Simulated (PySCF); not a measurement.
# C₅H₁₁Si₂ (doublet): what the fields show

```xyz
18

C     2.8464   -0.2218    0.5335
C     1.6322    0.0026   -0.0734
C     1.5550    0.4484   -1.3747
Si    0.0199   -0.2988    0.8755
C    -1.2116    1.1711    0.7450
Si   -2.4019    0.1625   -0.3697
C    -1.2480   -1.3478   -0.1166
H     3.7755   -0.0588    0.0114
H     2.9104   -0.5685    1.5485
H     0.6069    0.6236   -1.8510
H     2.4420    0.6359   -1.9584
H     0.3095   -0.7694    2.2366
H    -1.6460    1.4601    1.6981
H    -0.8119    2.0786    0.3003
H    -3.7609    0.0007    0.1518
H    -2.4600    0.6376   -1.7552
H    -1.6984   -2.1494    0.4621
H    -0.8679   -1.8002   -1.0286
```

Geometry: GFN2-xTB.

These are results of UKS B3LYP, pcH-1 on C H Si, non-relativistic, mean-field spin-orbit, GIAO in PySCF, not measurements.

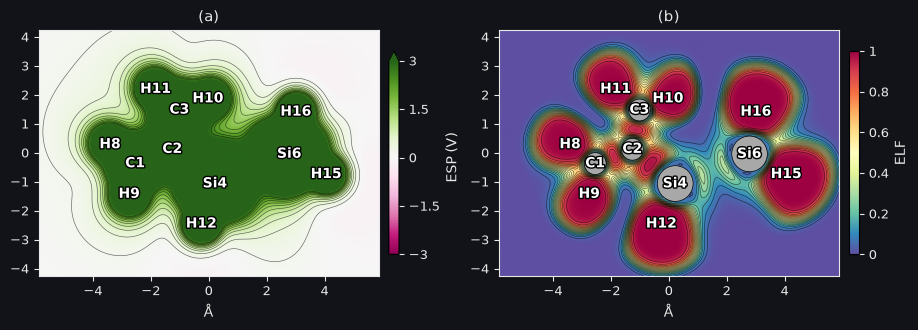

Figure 1. (a) electrostatic potential; (b) electron localisation function on the plane of atoms H10, C3 and H11. Grey discs cover the atomic cores in the ELF map.

Question: Read the bonding off the picture.

Answer: The plane passes through C, Si and H nuclei. C–C (1.38 Å): the ELF peaks at about 0.95 between the atoms; localised, covalent bonding. C–Si (1.89 Å): the ELF peaks at about 1 between the atoms, as expected for localised, covalent bonding. C–H (1.07 Å): the ELF climbs to about 1 towards the hydrogen, as it does in any bond to H; an ordinary covalent bond to hydrogen. Si–H (1.46 Å): the ELF climbs to about 1 towards the hydrogen. The potential has no marked negative region in this plane.

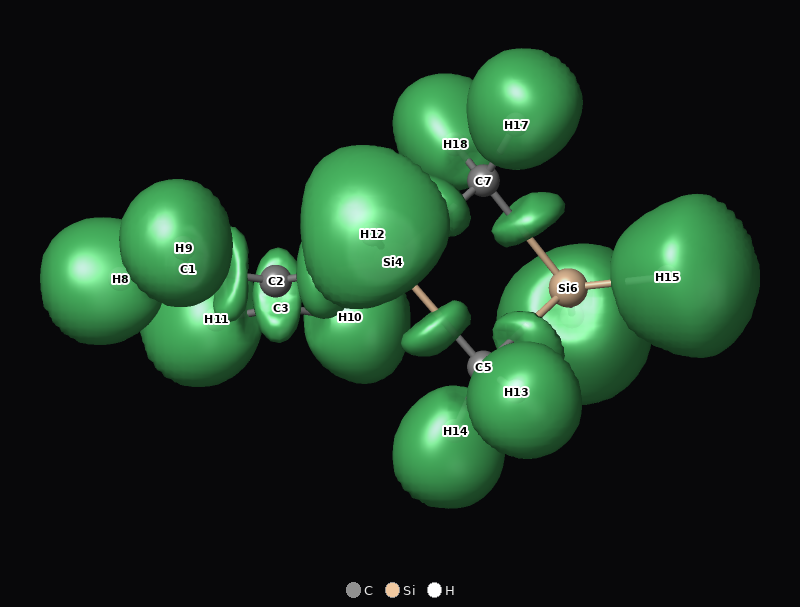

Figure 2. Isosurface of the electron localisation function at 0.85 (green), seen from one side. Only the valence region is drawn (cores and ρ < 0.01 e/Å³ removed).

Question: Describe the localisation domains.

Answer: The ELF exceeds this value in two regions between bonded C–C atoms (shared pairs), five regions between bonded C–Si atoms (shared pairs) and eleven regions around hydrogen nuclei.

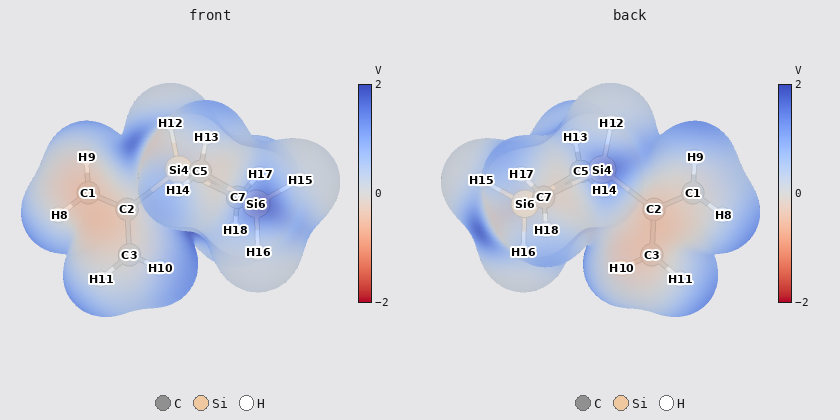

Figure 3. The electrostatic potential painted on the density surface at 0.004 e/bohr³, seen from the front and from behind; red is negative and blue positive.

Question: Where is the surface potential most negative and most positive?

Answer: The most negative region (about −0.5 V, or −12 kcal/mol for a unit charge) lies over the π face of C1, C2 and C3, the most positive (about +1.8 V, or +42 kcal/mol for a unit charge) over Si4 and Si6.

Run time: the PySCF run behind this (18 atoms in its input) took 1.7 min of wall time on one thread of Arm Neoverse V1, with a peak memory of 1 GiB. The host was shared, so the time is rough.
